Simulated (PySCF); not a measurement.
# CH4N (methyl amino radical): levels of theory compared

Aim: a comparison of 6 runs (U-r2SCAN/STO-3G, UB3LYP/STO-3G, UM06-2X/STO-3G, UPBE/STO-3G, USVWN5/STO-3G, NEVPT2(3,3)/STO-3G) of CH4N (methyl amino radical). Input form: a Python script.

The results are computed with PySCF 2.14.0.

4 further runs of the same task are left out: 4 set aside as unsound or not needed.

### 1 Starting point

CH4N: 6 atoms, total charge 0, spin state doublet. As SMILES, `C[NH]`. The C1–H5 distance was set to 2.422 Å, away from the relaxed value. At this shape a bond of the SMILES string is far longer than usual.

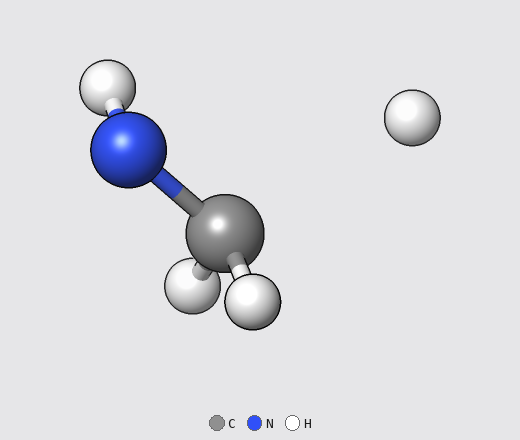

Viewed from a chosen angle; carbon grey, nitrogen blue, hydrogen white.

### 2 The energy at U-r2SCAN/STO-3G (run 1)

input.py

```python
from pyscf import gto, dft

mol = gto.M(
    atom='''
C       -1.324539       0.115272      -0.111416
N       -1.540639       0.811672       1.118284
H       -1.523739       0.762072      -0.980116
H       -1.969339      -0.762728      -0.177816
H        0.978900      -0.597100      -0.342200
H       -0.902839       1.613672       1.122584
''',
    charge=0,
    max_memory=1860,
    basis='sto-3g',
    spin=1,
    verbose=4,
)

mf = dft.UKS(mol, xc='r2scan')
mf.conv_tol = 1e-10
mf.grids.level = 5
mf.kernel()
if not mf.converged:
    mf = mf.newton().run(mf.mo_coeff, mf.mo_occ)

e_final = mf.e_tot
print('E = %.10f Eh' % e_final)
```

Launch:

```
$ OMP_NUM_THREADS=1 python input.py
```

What it wrote:

```text
PySCF version 2.14.0

[... 123 lines left out ...]
converged SCF energy = -93.7758768248816  <S^2> = 1.0429135  2S+1 = 2.2741271
E = -93.7758768249 Eh
```

Wall time 16 s (1 thread of Intel Xeon Platinum 8259CL at 2.50GHz (Skylake/Cascade Lake), shared host); peak memory 0.19 GiB.

### 3 A single-point energy at UB3LYP/STO-3G (run 2)

job.py

```python
from pyscf import gto, dft

system = gto.M(
    atom='''
C       -1.324539       0.115272      -0.111416
N       -1.540639       0.811672       1.118284
H       -1.523739       0.762072      -0.980116
H       -1.969339      -0.762728      -0.177816
H        0.978900      -0.597100      -0.342200
H       -0.902839       1.613672       1.122584
''',
    max_memory=1860,
    charge=0,
    basis='sto-3g',
    spin=1,
    verbose=3,
)

mf = dft.UKS(system)
mf.xc = 'b3lyp'
mf.conv_tol = 1e-10
mf.grids.level = 5
mf.kernel()
if not mf.converged:
    mf = mf.newton().run(mf.mo_coeff, mf.mo_occ)

e_tot = mf.e_tot
print('Final energy', e_tot)
```

Launch:

```
$ OMP_NUM_THREADS=1 python job.py
```

What it wrote:

```text
WARN: HOMO -0.152872395299554 >= LUMO -0.152872395299553

converged SCF energy = -93.8183998047335  <S^2> = 0.98895053  2S+1 = 2.2261631
Final energy -93.81839980473349
```

Run time: 13 s. Hardware: 1 thread of Intel Xeon Platinum 8259CL at 2.50GHz (Skylake/Cascade Lake), shared host; peak memory 0.18 GiB.

Run 3 isn't shown in full; the table further down has it.

### 4 A single-point energy at UPBE/STO-3G (run 4)

geometry.xyz

```xyz
6

C     -1.324539     0.115272    -0.111416
N     -1.540639     0.811672     1.118284
H     -1.523739     0.762072    -0.980116
H     -1.969339    -0.762728    -0.177816
H      0.978900    -0.597100    -0.342200
H     -0.902839     1.613672     1.122584
```

run.py

```python
from pyscf import gto, dft

mol = gto.Mole()
mol.atom = 'geometry.xyz'
mol.spin = 1
mol.charge = 0
mol.max_memory = 1860
mol.basis = 'sto-3g'
mol.verbose = 3
mol.build()

calc0 = dft.UKS(mol, xc='pbe')
calc0.grids.level = 5
calc0.conv_tol = 1e-10
calc0.kernel()
if not calc0.converged:
    calc0 = calc0.newton().run(calc0.mo_coeff, calc0.mo_occ)

energy = calc0.e_tot
print('Final energy', energy)
```

Launch:

```
$ OMP_NUM_THREADS=1 python run.py
```

What it wrote:

```text
converged SCF energy = -93.7003948192459  <S^2> = 0.82669829  2S+1 = 2.0752815
Final energy -93.70039481924593
```

It took 9.6 s on 1 thread of Intel Xeon Platinum 8259CL at 2.50GHz (Skylake/Cascade Lake), shared host; peak memory 0.18 GiB.

Run 5 isn't shown in full; the table further down has it.

### 5 A single-point energy at NEVPT2(3,3)/STO-3G (run 6)

input.py

```python
import numpy
from pyscf import gto, scf, mp, mcscf, mrpt

molecule = gto.M(
    atom='''
C   -1.324539   0.115272  -0.111416
N   -1.540639   0.811672   1.118284
H   -1.523739   0.762072  -0.980116
H   -1.969339  -0.762728  -0.177816
H    0.978900  -0.597100  -0.342200
H   -0.902839   1.613672   1.122584
''',
    basis='sto-3g',
    spin=1,
    verbose=4,
    max_memory=1860,
    charge=0,
)

calc0 = molecule.ROHF()
calc0.conv_tol = 1e-10
calc0.kernel()
if not calc0.converged:
    calc0 = calc0.newton().run(calc0.mo_coeff, calc0.mo_occ)

pt = mp.MP2(scf.addons.convert_to_uhf(calc0)).run()
noons, natorbs = mcscf.addons.make_natural_orbitals(pt)
print('natural occupations', numpy.round(noons[:40], 4))
cas = mcscf.CASSCF(calc0, 3, 3)
cas.fix_spin_(ss=0.75)
cas.natorb = True
cas.kernel(natorbs)
e_pt2 = mrpt.NEVPT(cas).kernel()
energy = cas.e_tot + e_pt2
print(f'total energy: {energy:.8f} hartree')
```

Launch:

```
$ OMP_NUM_THREADS=1 python input.py
```

What it wrote:

```text
PySCF version 2.14.0

[... 68 lines left out ...]
converged SCF energy = -93.2109987899103
[... 32 lines left out ...]
sorting_mo_energy = False
[... 20 lines left out ...]
1-step CASSCF converged in   3 macro ( 26 JK   8 micro) steps
[... 2 lines left out ...]
Natural orbital (expansion on meta-Lowdin AOs) in CAS space
[... 10 lines left out ...]
CASSCF energy = -93.2924862847782
[... 2 lines left out ...]
******** <class 'pyscf.mrpt.nevpt2.NEVPT'> ********
NEVPT2 (2e+1e, 3o), ncore = 7, nvir = 4
root = 0
Natural occ [1.7173225  0.99950956 0.28316794]
Natural orbital (expansion on meta-Lowdin AOs) in CAS space
               #1        #2        #3
0 C 1s          -0.00039   0.00078  -0.00086
0 C 2s          -0.27212  -0.02192   0.22669
0 C 2px         -0.62740  -0.00583   0.61698
[... 10 lines of this table left out ...]
5 H 1s           0.00285  -0.00490  -0.04977
<CAS-nat-orb|mo-hf>  8      7       -0.46881590
<CAS-nat-orb|mo-hf>  8      8       -0.87785689
<CAS-nat-orb|mo-hf>  9      9        0.99753628
<CAS-nat-orb|mo-hf>  10     10       0.99423626
Sr    (-1)',   E = -0.00000644662938
Si    (+1)',   E = -0.00005419233537
Sijrs (0)  ,   E = -0.05479730047380
Sijr  (+1) ,   E = -0.00241857795478
Srsi  (-1) ,   E = -0.00153271915221
Srs   (-2) ,   E = -0.00016702694579
Sij   (+2) ,   E = -0.00097718062568
Sir   (0)' ,   E = -0.02084185850325
Nevpt2 Energy = -0.080795302620260
total energy: -93.37328159 hartree
```

Wall time 1.4 s (1 thread of Intel Xeon Platinum 8259CL at 2.50GHz (Skylake/Cascade Lake), shared host); peak memory 0.12 GiB.

### 6 Overview of the runs

```
run               level  integration grid      active selection  energy (Eh)  dipole moment (D) of the reference  HOMO energy (eV)  LUMO energy (eV)  wall time
  1     U-r2SCAN/STO-3G                 5                     –   -93.775877                                1.52             -3.51             -0.16       16 s
  2       UB3LYP/STO-3G                 5                     –   -93.818400                                1.53             -4.53              0.37       13 s
  3      UM06-2X/STO-3G                 5                     –   -93.796083                                1.59             -6.22              1.87       15 s
  4         UPBE/STO-3G                 5                     –   -93.700395                                1.60             -3.01             -0.65      9.6 s
  5       USVWN5/STO-3G                 5                     –   -92.950413                                1.67             -2.80             -0.83      4.8 s
  6  NEVPT2(3,3)/STO-3G                 –  mp2 natural orbitals   -93.373282                                1.60                 –                 –      1.4 s
```

### 7 Summary of results

| quantity | value |
| --- | --- |
| run 6: total energy | -93.37328 Eh |
| run 6: dipole moment (Hartree–Fock density) | 1.60 D |

In words: Over runs 1, 2, 3, 4, 5 the dipole moment (its size) runs from 1.52 D (U-r2SCAN/STO-3G) to 1.67 D (USVWN5/STO-3G). Totals of different functionals can't be ranked against each other. In runs 1, 2, 3, 4, 5, 6 the basis is minimal, so the values are rough. Spin contamination of the reference: run 1 ⟨S²⟩ = 1.04, run 2 ⟨S²⟩ = 0.99, run 3 ⟨S²⟩ = 0.96. All runs together took 60 s, the longest 16 s.
